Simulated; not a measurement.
# Is the response still linear at 0.25 V/Å? 1T-CoClI monolayer

The dipole of a slab grows in proportion to a weak field along its normal. Does the weak-field slope carry to a strong field?

How it was computed: unnamed code, plane waves with PAW datasets (the program's set soft_2), PBE-D3(BJ); atoms held at their relaxed places, 18 Å of vacuum, dipole correction, cell area 12.07 Å², spin-polarised, 18×18 k-points, smearing 0.05 eV. Without field the slab has no gap over 0.05 eV.

| run | field (V/Å) | dipole (e·Å) |
| --- | --- | --- |
| run 1 | −0.03 | −0.05420 |
| run 2 | 0.00 | −0.04470 |
| run 3 | 0.03 | −0.03520 |
| run 4 | 0.25 | ? |

**Question.** What value belongs in the row marked “?”, and how far can the other rows tell?

A least-squares line through the 3 rows shown has slope 0.316667 and intercept −0.044700; no row lies more than 0.00001 e·Å off it. A perfect conductor with that slope would be 180.95 × 0.31667 / 12.07 = 4.75 Å thick. At 0.25 it gives 0.316667 × 0.25 + (−0.044700) = 0.03447 e·Å, beyond the rows fitted. Rounding and scatter of the rows alone allow about ±0.00004 e·Å there.

The run itself gives 0.03464 e·Å: a miss of +0.00017 e·Å. That is under 1 % of the induced dipole, so the response is still linear.

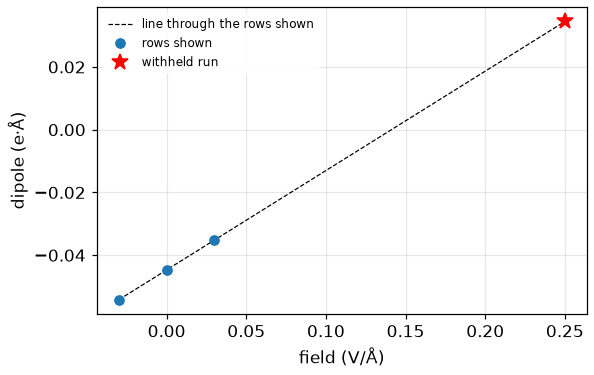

The fit and the withheld run.

**Limits.** Ions are held, so this is the electronic response. Of the series that stay linear within 1 %, this collection keeps about one in seven, and it keeps all that bend. With a small gap or none the response hangs on mesh and smearing, which were not varied here. Spin-orbit coupling is left out, which changes the bands of elements this heavy.

Measured cost of this study's runs, whether or not they are used above (PBE-D3(BJ), spin-polarised, CoICl, 3 atoms, cutoff 420 eV), all on 4 threads of Intel Xeon Platinum 8488C (Sapphire Rapids), shared host:

| run | k-mesh | runs | wall time |
| --- | --- | --- | --- |
| cell relaxation | 12×12×1 | 1 | 1.9 min |
| SCF, bands and DOS | 18×18×1 | 2 | 25 to 28 s each |
| SCF and bands | 18×18×1 | 4 | 20 to 21 s each |
| relaxation of atoms | 12×12×1 | 2 | 30 to 32 s each |
